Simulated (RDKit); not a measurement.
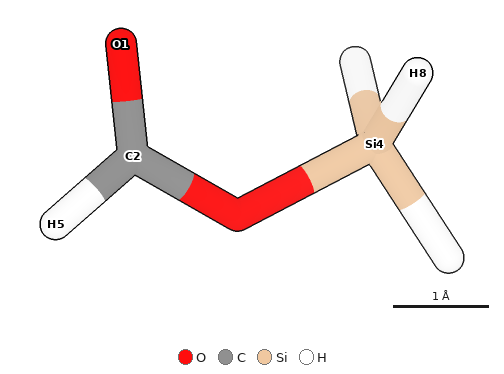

The starting structure (stick view, seen at a tilt; atoms are numbered from 1 in the order of the input). Bond lengths as drawn: C–H 1.11 Å, C–O 1.19 to 1.31 Å, H–Si 1.45 to 1.46 Å and O–Si 1.67 Å.

**CH4O2Si: geometry relaxation**

- system: CH4O2Si, SMILES O=CO[SiH3]
- method: UFF (RDKit 2026.09.1)

The geometry comes from this level: GFN2-xTB.

The input (job.py):
```python
import json
import numpy as np
from rdkit import Chem
from rdkit.Chem import AllChem
from rdkit.Chem import rdDetermineBonds

molecule = Chem.MolFromXYZFile("mol.xyz")
rdDetermineBonds.DetermineBonds(molecule, charge=0)
print("perceived SMILES:", Chem.MolToSmiles(Chem.RemoveHs(molecule)))
symbols = [a.GetSymbol() for a in molecule.GetAtoms()]
start = molecule.GetConformer().GetPositions().copy()

ff = AllChem.UFFGetMoleculeForceField(molecule)
e0 = ff.CalcEnergy()
print(f"start   E = {e0:.5f} kcal/mol")
path, flag, n = [], 1, 0
while flag and n < 2000:
    flag = ff.Minimize(maxIts=50, forceTol=0.0001)
    n += 50
    path.append((n, ff.CalcEnergy(), molecule.GetConformer().GetPositions().tolist()))
    print(f"{n:5d}   E = {path[-1][1]:.5f} kcal/mol")
print("converged" if flag == 0 else "iteration limit reached")
final = molecule.GetConformer().GetPositions()
for a, p in zip(symbols, final):
    print(f"{a:<2} {p[0]:11.5f} {p[1]:11.5f} {p[2]:11.5f}")
print(f"energy gained {e0 - path[-1][1]:.4f} kcal/mol")
json.dump(dict(symbols=symbols, start=start.tolist(), start_energy=e0, energy=path[-1][1], final=final.tolist(), path=path, success=flag == 0), open("results.json", "w"))
```

File mol.xyz:
```
8

O      1.435800    -0.211310     1.301380
C      1.423900     0.311150     0.228290
O      0.389340     0.391830    -0.568850
Si    -1.124390    -0.227070    -0.219990
H      2.307970     0.798400    -0.222180
H     -1.784190     0.170180    -1.453390
H     -1.012040    -1.669210    -0.038350
H     -1.636390     0.436040     0.973090
```

Machine: 1 thread of Arm Neoverse N1, 54 GiB of memory available, shared host.

Launched with:
```bash
python job.py
```

Log:
```
perceived SMILES: O=CO[SiH3]
start   E = 16.42259 kcal/mol
   50   E = 1.72095 kcal/mol
converged
O      1.41872    -0.22671     1.34100
C      1.52908     0.34496     0.22303
O      0.44566     0.44626    -0.65190
Si    -1.13573    -0.19723    -0.28799
H      2.48221     0.76612    -0.06557
H     -2.04501     0.07531    -1.41087
H     -1.03820    -1.64945    -0.07795
H     -1.65673     0.44076     0.93025
energy gained 14.7016 kcal/mol
```

Results in brief:

| quantity | value |
| --- | --- |
| outcome | converged |
| total energy | 0.002743 hartree |
| peak memory | 0.074 GiB |

Timing: the RDKit run behind this (8 atoms in its input) took 0.39 s of wall time on one thread of Arm Neoverse N1. The machine was shared with other jobs.
